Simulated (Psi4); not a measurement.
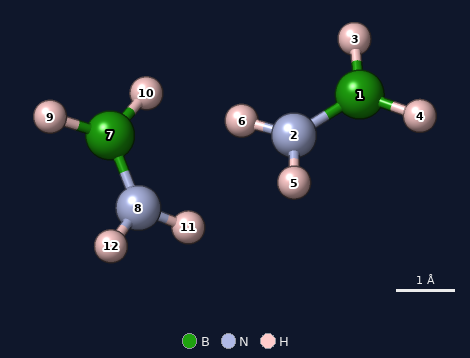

*The input geometry (ball-and-stick view, seen at a tilt; atoms are numbered from 1 in the order of the input).*

# B2N2H8: interaction calculation (part 1 of 2)

- system: B2N2H8, SMILES BN.BN
- method: SSAPT0/jun-cc-pVDZ, RHF (Psi4 1.11)

Input (calc.in)
```
memory 1600 MB

molecule geom {
  0 1
  B     -0.135220    -0.668970    -0.017930
  N      0.139080     0.688030     0.018470
  H      0.218780    -1.357370     0.895170
  H     -0.719020    -1.118070    -0.961530
  H     -0.128620     1.324330    -0.713130
  H      0.624980     1.132030     0.778970
  --
  0 1
  B      2.897730     2.329450     2.038190
  N      2.908370     2.672290     0.696420
  H      2.666880     3.176550     2.851880
  H      3.119750     1.195060     2.349240
  H      3.094550     2.012490    -0.039640
  H      2.730570     3.604860     0.364290
  symmetry c1
  no_reorient
  no_com
}

set {
  basis       jun-cc-pVDZ
  reference   rhf
  scf_type    df
  freeze_core true
}

energy_value, wavefunction = energy("ssapt0", return_wfn=True)
```

Launch command:
```bash
psi4 -i calc.in -o calc.out -n 1
```

Log
```
Psi4 1.11 release

   => Loading Basis Set <=

    Name: JUN-CC-PVDZ
    Role: ORBITAL
    Keyword: BASIS

   => Loading Basis Set <=

    Name: JUN-CC-PVDZ
    Role: ORBITAL
    Keyword: BASIS

  //>>>>>>>>>>>>>>>>>>>>>>>>>>>>>>>>>>>//
  //              Dimer HF             //
  //<<<<<<<<<<<<<<<<<<<<<<<<<<<<<<<<<<<//

   => Loading Basis Set <=

    Name: JUN-CC-PVDZ
    Role: ORBITAL
    Keyword: BASIS

         ---------------------------------------------------------
                                   SCF
                              RHF Reference
                        1 Threads,   1525 MiB Core
         ---------------------------------------------------------

  ==> Geometry <==

    Molecular point group: c1
    Full point group: C1

    Geometry (in Angstrom), charge = 0, multiplicity = 1:

       Center              X                  Y                   Z               Mass
    ------------   -----------------  -----------------  -----------------  -----------------
         B           -0.135220000000    -0.668970000000    -0.017930000000    11.009305360000
         N            0.139080000000     0.688030000000     0.018470000000    14.003074004430
         H            0.218780000000    -1.357370000000     0.895170000000     1.007825032230
         H           -0.719020000000    -1.118070000000    -0.961530000000     1.007825032230
         H           -0.128620000000     1.324330000000    -0.713130000000     1.007825032230
         H            0.624980000000     1.132030000000     0.778970000000     1.007825032230
         B            2.897730000000     2.329450000000     2.038190000000    11.009305360000
         N            2.908370000000     2.672290000000     0.696420000000    14.003074004430
         H            2.666880000000     3.176550000000     2.851880000000     1.007825032230
         H            3.119750000000     1.195060000000     2.349240000000     1.007825032230
         H            3.094550000000     2.012490000000    -0.039640000000     1.007825032230
         H            2.730570000000     3.604860000000     0.364290000000     1.007825032230

  Running in c1 symmetry.

  Rotational constants: A =      0.54777  B =      0.03382  C =      0.03274 [cm^-1]
  Rotational constants: A =  16421.66650  B =   1013.94871  C =    981.57447 [MHz]
  Nuclear repulsion =   98.300643815076825

  Charge       = 0
  Multiplicity = 1
  Electrons    = 32
  Nalpha       = 16
  Nbeta        = 16

  ==> Algorithm <==

  SCF Algorithm Type is DF.
  DIIS enabled.
  MOM disabled.
  Fractional occupation disabled.
  Guess Type is SAD.
  Energy threshold   = 1.00e-08
  Density threshold  = 1.00e-08
  Integral threshold = 1.00e-12

  ==> Primary Basis <==

  Basis Set: JUN-CC-PVDZ
    Blend: JUN-CC-PVDZ
    Number of shells: 56
    Number of basis functions: 112
    Number of Cartesian functions: 116
    Spherical Harmonics?: true
    Max angular momentum: 2

   => Loading Basis Set <=

    Name: (JUN-CC-PVDZ AUX)
    Role: JKFIT
    Keyword: DF_BASIS_SCF

  ==> Integral Setup <==

  DFHelper Memory: AOs need 0.049 GiB; user supplied 1.118 GiB.
  SCF_SUBTYPE=INCORE selected. In-core MEM_DF algorithm will be used.
  Using in-core AOs.

  ==> MemDFJK: Density-Fitted J/K Matrices <==

    J tasked:                   Yes
    K tasked:                   Yes
    wK tasked:                   No
    Memory [MiB]:              1144
    Algorithm:                 Core
    Schwarz Cutoff:           1E-12
    Mask sparsity (%):       2.5670
    Fitting Condition:        1E-10

   => Auxiliary Basis Set <=

  Basis Set: (JUN-CC-PVDZ AUX)
    Blend: JUN-CC-PVDZ-JKFIT
    Number of shells: 180
    Number of basis functions: 500
    Number of Cartesian functions: 564
    Spherical Harmonics?: true
    Max angular momentum: 3

  Minimum eigenvalue in the overlap matrix is 2.1038214053E-03.
  Reciprocal condition number of the overlap matrix is 2.8076817829E-04.
    Using symmetric orthogonalization.

  ==> Pre-Iterations <==

  SCF Guess: Superposition of Atomic Densities via on-the-fly atomic UHF (no occupation information).

   -------------------------
    Irrep   Nso     Nmo
   -------------------------
     A        112     112
   -------------------------
    Total     112     112
   -------------------------

  ==> Iterations <==

                           Total Energy        Delta E     RMS |[F,P]|

   @DF-RHF iter SAD:  -161.42426196507910   -1.61424e+02   0.00000e+00
   @DF-RHF iter   1:  -162.84139559519599   -1.41713e+00   5.14017e-03 DIIS/ADIIS
   @DF-RHF iter   2:  -162.96564285084020   -1.24247e-01   2.64675e-03 DIIS/ADIIS
   @DF-RHF iter   3:  -163.00322697519755   -3.75841e-02   3.84794e-04 DIIS/ADIIS
   @DF-RHF iter   4:  -163.00448001443760   -1.25304e-03   8.39944e-05 DIIS
   @DF-RHF iter   5:  -163.00454805181334   -6.80374e-05   1.35901e-05 DIIS
   @DF-RHF iter   6:  -163.00455092250610   -2.87069e-06   3.26757e-06 DIIS
   @DF-RHF iter   7:  -163.00455111582974   -1.93324e-07   9.39817e-07 DIIS
   @DF-RHF iter   8:  -163.00455112996133   -1.41316e-08   4.01041e-07 DIIS
   @DF-RHF iter   9:  -163.00455113193277   -1.97144e-09   7.48081e-08 DIIS
   @DF-RHF iter  10:  -163.00455113202545   -9.26832e-11   1.44370e-08 DIIS
   @DF-RHF iter  11:  -163.00455113202892   -3.46745e-12   2.79360e-09 DIIS
  Energy and wave function converged.

  ==> Post-Iterations <==

    Orbital Energies [Eh]
    ---------------------

    Doubly Occupied:

       1A    -15.574447     2A    -15.562873     3A     -7.600065
       4A     -7.590261     5A     -1.173966     6A     -1.161782
       7A     -0.728605     8A     -0.717682     9A     -0.694781
      10A     -0.682879    11A     -0.561147    12A     -0.551428
      13A     -0.469168    14A     -0.460777    15A     -0.449359
      16A     -0.434186

    Virtual:

      17A      0.042573    18A      0.051378    19A      0.057163
      20A      0.064460    21A      0.067069    22A      0.067635
      23A      0.074429    24A      0.118388    25A      0.138177
      26A      0.149295    27A      0.163021    28A      0.176337
      29A      0.188212    30A      0.203479    31A      0.219214
      32A      0.225892    33A      0.253451    34A      0.267429
      35A      0.281009    36A      0.296025    37A      0.313717
      38A      0.338290    39A      0.352517    40A      0.373407
      41A      0.380668    42A      0.394662    43A      0.436403
      44A      0.446470    45A      0.513689    46A      0.560525
      47A      0.609761    48A      0.622583    49A      0.675873
      50A      0.703618    51A      0.772199    52A      0.794700
      53A      0.820764    54A      0.821408    55A      0.856686
      56A      0.880029    57A      0.882991    58A      0.926413
      59A      1.000266    60A      1.007333    61A      1.018515
      62A      1.032145    63A      1.053793    64A      1.065611
      65A      1.080538    66A      1.108723    67A      1.177590
      68A      1.201299    69A      1.326727    70A      1.329837
      71A      1.360261    72A      1.369298    73A      1.391492
      74A      1.412151    75A      1.460777    76A      1.478437
      77A      1.490823    78A      1.522140    79A      1.634692
      80A      1.655711    81A      1.816661    82A      1.831968
      83A      1.879394    84A      1.887522    85A      1.902030
      86A      1.920250    87A      1.958556    88A      1.970481
      89A      2.073453    90A      2.105688    91A      2.121127
      92A      2.147750    93A      2.271741    94A      2.281201
      95A      2.414953    96A      2.427412    97A      2.504337
      98A      2.518280    99A      2.536694   100A      2.550124
     101A      2.626293   102A      2.647706   103A      2.716717
     104A      2.721479   105A      2.767697   106A      2.787892
     107A      2.975276   108A      2.998403   109A      3.231790
     110A      3.252326   111A      3.444829   112A      3.461804

    Final Occupation by Irrep:
              A
    DOCC [    16 ]
    NA   [    16 ]
    NB   [    16 ]

  @DF-RHF Final Energy:  -163.00455113202892

   => Energetics <=

    Nuclear Repulsion Energy =             98.3006438150768247
    One-Electron Energy =                -413.7835756707706878
    Two-Electron Energy =                 152.4783807236649693
    Total Energy =                       -163.0045511320289222

Computation Completed

Properties will be evaluated at   0.000000,   0.000000,   0.000000 [a0]

Properties computed using the SCF density matrix

 Multipole Moments:

 ------------------------------------------------------------------------------------
     Multipole            Electronic (a.u.)      Nuclear  (a.u.)        Total (a.u.)
 ------------------------------------------------------------------------------------

 L = 1.  Multiply by 2.5417464519 to convert [e a0] to [Debye]
 Dipole X            :        -88.1545565           88.3495530            0.1949965
 Dipole Y            :        -78.1318169           78.9801963            0.8483794
 Dipole Z            :        -39.5978013           38.9865240           -0.6112773
 Magnitude           :                                                    1.0636876

 ------------------------------------------------------------------------------------

	total time  =          1 seconds =       0.02 minutes

  //>>>>>>>>>>>>>>>>>>>>>>>>>>>>>>>>>>>//
  //            Monomer A HF           //
  //<<<<<<<<<<<<<<<<<<<<<<<<<<<<<<<<<<<//

  ==> Geometry <==

    Molecular point group: c1
    Full point group: C1

    Geometry (in Angstrom), charge = 0, multiplicity = 1:

       Center              X                  Y                   Z               Mass
    ------------   -----------------  -----------------  -----------------  -----------------
         B           -0.135220000000    -0.668970000000    -0.017930000000    11.009305360000
         N            0.139080000000     0.688030000000     0.018470000000    14.003074004430
         H            0.218780000000    -1.357370000000     0.895170000000     1.007825032230
         H           -0.719020000000    -1.118070000000    -0.961530000000     1.007825032230
         H           -0.128620000000     1.324330000000    -0.713130000000     1.007825032230
         H            0.624980000000     1.132030000000     0.778970000000     1.007825032230
      Gh(B)           2.897730000000     2.329450000000     2.038190000000    11.009305360000
      Gh(N)           2.908370000000     2.672290000000     0.696420000000    14.003074004430
      Gh(H)           2.666880000000     3.176550000000     2.851880000000     1.007825032230
      Gh(H)           3.119750000000     1.195060000000     2.349240000000     1.007825032230
      Gh(H)           3.094550000000     2.012490000000    -0.039640000000     1.007825032230
      Gh(H)           2.730570000000     3.604860000000     0.364290000000     1.007825032230

  Running in c1 symmetry.

  Rotational constants: A =      0.54777  B =      0.03382  C =      0.03274 [cm^-1]
  Rotational constants: A =  16421.66650  B =   1013.94871  C =    981.57447 [MHz]
  Nuclear repulsion =   32.316093047941223

  Charge       = 0
  Multiplicity = 1
  Electrons    = 16
  Nalpha       = 8
  Nbeta        = 8

  ==> Iterations <==

                           Total Energy        Delta E     RMS |[F,P]|

   @DF-RHF iter SAD:   -80.68619411637121   -8.06862e+01   0.00000e+00
   @DF-RHF iter   1:   -81.41893219788201   -7.32738e-01   3.68390e-03 DIIS/ADIIS
   @DF-RHF iter   2:   -81.48215617377157   -6.32240e-02   1.92512e-03 DIIS/ADIIS
   @DF-RHF iter   3:   -81.50206114604785   -1.99050e-02   2.66299e-04 DIIS/ADIIS
   @DF-RHF iter   4:   -81.50267428929342   -6.13143e-04   5.90901e-05 DIIS
   @DF-RHF iter   5:   -81.50270800221266   -3.37129e-05   9.34295e-06 DIIS
   @DF-RHF iter   6:   -81.50270929720710   -1.29499e-06   2.07817e-06 DIIS
   @DF-RHF iter   7:   -81.50270937536733   -7.81602e-08   5.09126e-07 DIIS
   @DF-RHF iter   8:   -81.50270938076187   -5.39454e-09   9.83367e-08 DIIS
   @DF-RHF iter   9:   -81.50270938094016   -1.78289e-10   1.53292e-08 DIIS
   @DF-RHF iter  10:   -81.50270938094377   -3.60956e-12   2.01326e-09 DIIS
  Energy and wave function converged.

  ==> Post-Iterations <==

    Final Occupation by Irrep:
              A
    DOCC [     8 ]
    NA   [     8 ]
    NB   [     8 ]

  @DF-RHF Final Energy:   -81.50270938094377

   => Energetics <=

    Nuclear Repulsion Energy =             32.3160930479412229
    One-Electron Energy =                -173.2758256192589386
    Two-Electron Energy =                  59.4570231903739526
    Total Energy =                        -81.5027093809437702

Computation Completed

Properties will be evaluated at   0.000000,   0.000000,   0.000000 [a0]

Properties computed using the SCF density matrix

 Multipole Moments:
```

The Psi4 run behind this (12 atoms in its input) took 6 s of wall time on one thread of Intel Xeon at 2.8 GHz (Skylake/Cascade Lake). The host was shared with other jobs, which can slow a run.
